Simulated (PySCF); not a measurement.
## Electronic structure of C₄H₁₁NO₃Si in real space

```xyz
20

C     2.6770   -0.0878   -0.8599
O     1.7041   -0.9895   -0.3706
C     1.0759   -0.5539    0.7967
C     0.0330   -1.6256    1.1704
O    -1.2013   -1.2085    0.6798
Si   -1.1485    0.3481    0.1261
C    -2.3814    1.4885    0.9760
N    -1.2802    0.5270   -1.5807
O     0.4062    0.6403    0.6059
H     3.4748    0.0532   -0.1216
H     3.0840   -0.5400   -1.7614
H     2.2266    0.8804   -1.0929
H     1.8243   -0.3983    1.5931
H     0.3140   -2.5714    0.7030
H    -0.0269   -1.7447    2.2562
H    -2.2812    2.4954    0.5925
H    -2.2472    1.5190    2.0512
H    -3.3906    1.1534    0.7709
H    -0.6816   -0.0224   -2.1787
H    -2.1864    0.6477   -1.9977
```

Geometry: GFN2-xTB.

All numbers below come from PBE0/pcSseg-1, SCF density, gas phase, non-relativistic in PySCF 2.14.0.

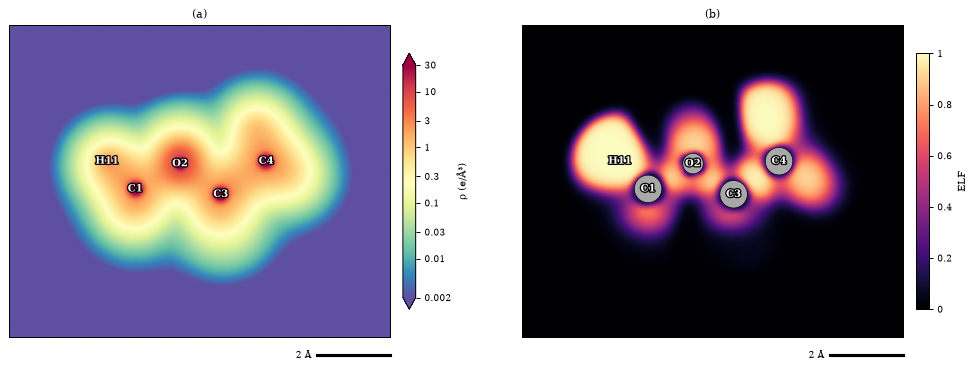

Figure 1. (a) electron density; (b) ELF on the plane of atoms C1, O2 and C3. Grey discs cover the atomic cores in the ELF map.

Q: What do the fields say about this system?

A: The section cuts through C, O and H sites.
C–O (1.40 Å): ρ is about 2.2 e/Å³ halfway, with its minimum of 1.9 e/Å³ about 0.5 Å from C; the ELF peaks at about 0.90 between the atoms, as expected for a shared but strongly polarised pair.
C–C (1.54 Å): the density is about 1.7 e/Å³ at the midpoint; the ELF peaks at about 0.95 between the atoms: a shared electron pair.
C–H (1.09 Å): ρ at the midpoint is about 2 e/Å³; the ELF climbs to about 1 towards the hydrogen, as it does in any bond to H; a covalent bond by its length.
The ELF also peaks beside O2, away from the bonds: lone-pair regions.

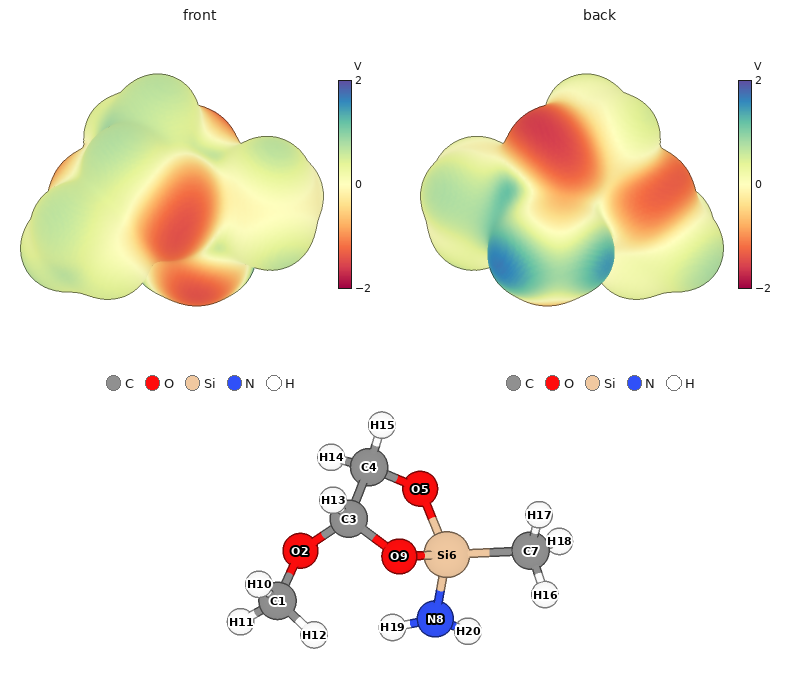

Figure 2. The molecular electrostatic potential painted on the density surface at 0.002 e/bohr³, seen from the front and from behind; red is negative and blue positive. The bare structure is drawn below in the same view.

Q: Describe the electrostatic potential map.

A: The most negative region (about −1.6 V) lies over O5, the most positive (about +1.6 V) over H20. O5 is a likely acceptor of a hydrogen bond.

Q: How polar is the molecule by this calculation?

A: Its dipole moment is 0.61 D.

Run time: the PBE0/pcSseg-1 NMR shielding run behind this (20 atoms in its input) took 60 s of wall time on one thread of Arm Neoverse V1, with a peak memory of 1 GiB. The host was shared with other jobs, which can slow a run.
